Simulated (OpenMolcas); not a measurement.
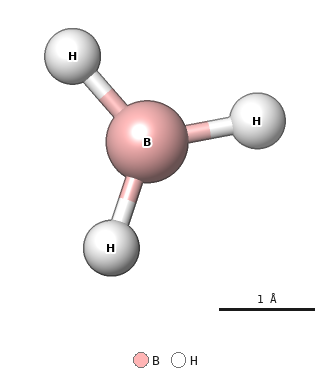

The input geometry (ball-and-stick view, seen on its broad side).

Single-point calculation of BH$_{3}$ (part 1 of 2)

BH$_{3}$, SMILES B, computed with CASSCF/ANO-R1, sfX2C (OpenMolcas 26.06).

The geometry comes from this level: PBE0-D4/def2-TZVP.

## Input
```
>>> EXPORT MOLCAS_PRINT=2

&GATEWAY
 Coord
 4
 bohr
 B      0.02626719    -0.02853486    -0.00963760
 H      1.85608900     0.72130846     1.07487622
 H     -0.52194236    -2.21438107     0.08125822
 H     -1.25553404     1.40765699    -1.18466931
 Basis
 ANO-R0
 Group
 NoSym

&SEWARD

&RASSCF
 FileOrb
 $CurrDir/step1.ScfOrb
 Spin
 1
 Nactel
 8 0 0
 Inactive
 0
 Ras2
 8
 OrbListing
 Nothing
>>> COPY $Project.RunFile RUNFIL1
>>> COPY $Project.RasOrb INPORB

&GATEWAY
 Coord
 4
 bohr
 B      0.02626719    -0.02853486    -0.00963760
 H      1.85608900     0.72130846     1.07487622
 H     -0.52194236    -2.21438107     0.08125822
 H     -1.25553404     1.40765699    -1.18466931
 Basis
 ANO-R1
 Group
 NoSym
 RICD

&SEWARD
>>> COPY $Project.RunFile RUNFIL2

&EXPBAS

&RASSCF
 FileOrb
 $Project.ExpOrb
 Spin
 1
 Nactel
 8 0 0
 Inactive
 0
 Ras2
 8
 OrbListing
 Nothing
 OrbAppear
 Compact
```

Machine: 1 thread of Arm Neoverse V1, 24 GiB of memory available, shared host.

Run as:
```bash
export MOLCAS_MEM=1860
pymolcas step2.input > step2.log
```

## Log
```
--- Start Module: gateway ---

                                              &GATEWAY

                       available to each process: 1.9 GB of memory, 1 thread

++    Symmetry information:
      ---------------------

                    Character Table for C1

                             E
                    a        1  x, y, xy, Rz, z, xz, Ry, yz, Rx, I
--

++    Basis set information:
      ----------------------

      Basis set label: B.ANO-R...2S1P.

      Electronic valence basis set:
      ------------------
      Associated Effective Charge   5.000000 au
      Associated Actual Charge      5.000000 au
      Nuclear Model: Finite nucleus - Gaussian distribution
        Gaussian exponent, Xi/bohr**(-2):  7.11787E+08

      Shell  nPrim  nBasis  Cartesian Spherical Contaminant
         s      12       2        X
         p       7       1        X

      Basis set label: H.ANO-R...1S.

      Electronic valence basis set:
      ------------------
      Associated Effective Charge   1.000000 au
      Associated Actual Charge      1.000000 au
      Nuclear Model: Finite nucleus - Gaussian distribution
        Gaussian exponent, Xi/bohr**(-2):  2.12482E+09

      Shell  nPrim  nBasis  Cartesian Spherical Contaminant
         s       7       1        X
--

++    Molecular structure info:
      -------------------------

                    ************************************************
                    **** Cartesian Coordinates / bohr, angstrom ****
                    ************************************************

     Center  Label                x              y              z                     x              y              z
        1      B1               0.026267      -0.028535      -0.009638              0.013900      -0.015100      -0.005100
        2      H2               1.856089       0.721308       1.074876              0.982200       0.381700       0.568800
        3      H3              -0.521942      -2.214381       0.081258             -0.276200      -1.171800       0.043000
        4      H4              -1.255534       1.407657      -1.184669             -0.664400       0.744900      -0.626900

                    ***************************************
                    *    InterNuclear Distances / bohr    *
                    ***************************************

               1 B1            2 H2            3 H3            4 H4
    1 B1       0.000000
    2 H2       2.255368        0.000000
    3 H3       2.255376        3.906480        0.000000
    4 H4       2.255296        3.906254        3.906391        0.000000

                    *******************************************
                    *    InterNuclear Distances / angstrom    *
                    *******************************************

               1 B1            2 H2            3 H3            4 H4
    1 B1       0.000000
    2 H2       1.193489        0.000000
    3 H3       1.193493        2.067220        0.000000
    4 H4       1.193451        2.067100        2.067173        0.000000

                    **************************************
                    *    Valence Bond Angles / degree    *
                    **************************************
                          Atom centers                 Phi
                      2 H2       1 B1       3 H3       120.00
                      2 H2       1 B1       4 H4       120.00
                      3 H3       1 B1       4 H4       120.00
--

            Nuclear Potential Energy              7.41883824 au

--- Stop Module: gateway /rc=_RC_ALL_IS_WELL_ ---

--- Start Module: seward ---

                                              &SEWARD

                       available to each process: 1.9 GB of memory, 1 thread

               SEWARD will generate:
                  Multipole Moment integrals up to order  2
                  Kinetic Energy integrals
                  Nuclear Attraction integrals (finite nuclei - Gaussian type)
                  One-Electron Hamiltonian integrals
                  Velocity integrals
                  Relativistic X2C integrals
                  Orbital angular momentum around (  0.0263  -0.0285  -0.0096 )
                  Velocity quadrupole around (  0.0263  -0.0285  -0.0096 )
                  Atomic mean-field integrals
                  Two-Electron Repulsion integrals

                   Integrals are discarded if absolute value <: 1.00E-14
                   Integral cutoff threshold is set to       <: 1.00E-16

            Nuclear Potential Energy              7.41883824 au

      Basis set specifications :
      Symmetry species         a
      Basis functions            8

--- Stop Module: seward /rc=_RC_ALL_IS_WELL_ ---

--- Start Module: rasscf ---

                                              &RASSCF

                       available to each process: 1.9 GB of memory, 1 thread

      Header of the ONEINT file:
      --------------------------

      OrdInt status: non-squared

      Cartesian coordinates in angstrom:
      -----------------------------------------------------
      No.  Label        X            Y            Z
      -----------------------------------------------------
       1   B1         0.01390000  -0.01510000  -0.00510000
       2   H2         0.98220000   0.38170000   0.56880000
       3   H3        -0.27620000  -1.17180000   0.04300000
       4   H4        -0.66440000   0.74490000  -0.62690000
      -----------------------------------------------------
      Nuclear repulsion energy =    7.41883824

++    Wave function specifications:
      -----------------------------

      Number of closed shell electrons           0
      Number of electrons in active shells       8
      Max number of holes in RAS1 space          0
      Max nr of electrons in RAS3 space          0
      Number of inactive orbitals                0
      Number of active orbitals                  8
      Number of secondary orbitals               0
      Spin quantum number                      0.0
      State symmetry                             1
--

++    Orbital specifications:
      -----------------------

      Symmetry species                           1
                                                 a
      Frozen orbitals                            0
      Inactive orbitals                          0
      Active orbitals                            8
      RAS1 orbitals                              0
      RAS2 orbitals                              8
      RAS3 orbitals                              0
      Secondary orbitals                         0
      Deleted orbitals                           0
      Number of basis functions                  8
--

++    CI expansion specifications:
      ----------------------------

      Number of CSFs                          1764
      Number of spin combinations             2485
      Number of determinants                  4900
      Number of root(s) required                 1
      Root chosen for geometry opt.              1
      CI root used                               1

      highest root included in the CI            1
      max. size of the explicit Hamiltonian    200
--

++    Optimization specifications:
      ----------------------------

      RASSCF algorithm: Conventional
      Maximum number of macro iterations       200
      Maximum number of SX iterations          100
      Threshold for RASSCF energy            1.000E-08
      Threshold for max MO rotation          1.000E-01
      Threshold for max BLB element          1.000E-04
      Level shift parameter                  5.000E-01
      Make Quasi-Newton update
--

      The MO-coefficients are taken from the file:
      step1.ScfOrb
      Title: SCF orbitals

      Total molecular charge    0.00

      ************************************************************************************************************************
      *                                            Wave function control section                                             *
      ************************************************************************************************************************

                                         RASSCF iterations: Energy and convergence statistics
                                         ----------------------------------------------------

          iter iter root      energy       change     param      element    value   shift minimum  type update hh:mm:ss
 Nr of preliminary CI iterations:   3
        1   1    1    1   -26.13022818    0.00E+00   0.00E+00    8   8 1  0.00E+00   0.00   0.00    SX    NO    0:00:00
        2   1    1    1   -26.13022818    7.11E-15   0.00E+00    8   8 1  0.00E+00   0.00   0.00    SX    NO    0:00:00
        3   1    1    1   -26.13022818   -4.26E-14   0.00E+00    8   8 1  0.00E+00   0.00   0.00    SX    NO    0:00:00
        4   4    1    1   -26.13022877   -5.86E-07*  0.00E+00    8   8 1  0.00E+00   0.00   0.00    SX    NO    0:00:00
        5   1    1    1   -26.13022877    4.62E-14   0.00E+00    8   8 1  0.00E+00   0.00  -0.00    QN   YES    0:00:00
      Convergence after  5 iterations
        6   1    1    1   -26.13022877   -7.11E-14   0.00E+00    8   8 1  0.00E+00   0.00  -0.00    QN   YES    0:00:00

      ************************************************************************************************************************
                                                      Wave function printout:
                       occupation of active orbitals, and spin coupling of open shells (u,d: Spin up or down)
      ************************************************************************************************************************

      Note: transformation to natural orbitals
      has been made, which may change the order of the CSFs.

      printout of CI-coefficients larger than  0.05 for root  1
      energy=     -26.130229
      conf/sym  11111111     Coeff  Weight
             1  22220000   0.98309 0.96647
            23  22200020  -0.06136 0.00376
            42  2u2d0ud0   0.05955 0.00355
            67  22020002  -0.06134 0.00376
            75  2ud20u0d  -0.05955 0.00355
            88  20222000  -0.08511 0.00724

      Natural orbitals and occupation numbers for root  1
      sym 1:   1.999965   1.971406   1.980330   1.980329   0.015943   0.016663   0.017682   0.017681

      ************************************************************************************************************************
      *                                                    Final results                                                     *
      ************************************************************************************************************************

++    Final optimization conditions:
      ------------------------------

      Average CI energy                             -26.13022877
      RASSCF energy for state  1                    -26.13022877
      Super-CI energy                                 0.00000000
      RASSCF energy change                            0.00000000
      Max change in MO coefficients               0.000E+00
      Max non-diagonal density matrix element     0.000E+00
      Maximum BLB matrix element                  0.000E+00
      (orbital pair   8,   8 in symmetry   1)
      Norm of electronic gradient            0.000E+00
--

      Final state energy(ies):
      ------------------------

::    RASSCF root number  1 Total energy:    -26.13022877
      Von Neumann Entropy (Root   1) =  0.28248

      Mulliken population analysis for root number:  1
      -----------------------------------------------

++    Molecular charges:
      ------------------

      Mulliken charges per centre
      ---------------------------

                B1      H2      H3      H4
      Total    5.5838  0.8054  0.8054  0.8054

      N-E     -0.5838  0.1946  0.1946  0.1946

      Total electronic charge=    8.000000

      Total            charge=   -0.000000
--

      Expectation values of various properties for root number:  1
      -----------------------------------------------------------

++    Molecular properties:
      ---------------------

      Charge (e):
                      =   -0.0000
      Dipole Moment (debye):
      Origin of the operator (angstrom)=    0.0139   -0.0151   -0.0051
                   X=  3.0251E-05               Y=  9.2790E-06               Z= -7.9203E-05           Total=  8.5290E-05
      Quadrupole Moment (debye*angstrom):
      Origin of the operator (angstrom)=    0.0139   -0.0151   -0.0051
                  XX= -1.4038E+01              XY= -2.4711E-01              XZ= -1.1668E+00              YY= -1.4754E+01
                  YZ=  3.6390E-01              ZZ= -1.3114E+01
      In traceless form (debye*angstrom)
                  XX= -1.0462E-01              XY= -3.7066E-01              XZ= -1.7501E+00              YY= -1.1776E+00
                  YZ=  5.4585E-01              ZZ=  1.2822E+00
--

      LoProp population analysis for root number:  1
      -----------------------------------------------

++    LoProp analysis:
      ----------------

++    Static properties:
      ------------------

      LoProp Charges per center

                   B1       H2       H3       H4
      Nuclear      5.0000   1.0000   1.0000   1.0000
      Electronic  -5.4430  -0.8523  -0.8523  -0.8523

      Total       -0.4430   0.1477   0.1477   0.1477
--

      Natural Bond Order analysis for root number:  1

++    Natural Bond Order analysis
      ---------------------------
      Based on LoProp computed density
      -------------------------------------------------------------------------------------
      Atom A       Atom B       Bond Order
      -------------------------------------------------------------------------------------
      NBO located      0.996 non-bonded electrons on atom B1
      NBO located      0.901 non-bonded electrons on atom B1
      The remaining    2.936 electrons are to be considered as diffuse
--

--

      Average orbitals are written to the RASORB file
      Natural orbitals for root   1 are written to the RASORB.1 file
      Spin density orbitals for root   1 are written to the SPDORB.1 file

--- Stop Module: rasscf /rc=_RC_ALL_IS_WELL_ ---
```

Time and hardware: the OpenMolcas run behind this (4 atoms in its input) needed 5.4 s (wall time) on one thread of Arm Neoverse V1. The machine was shared with other jobs.
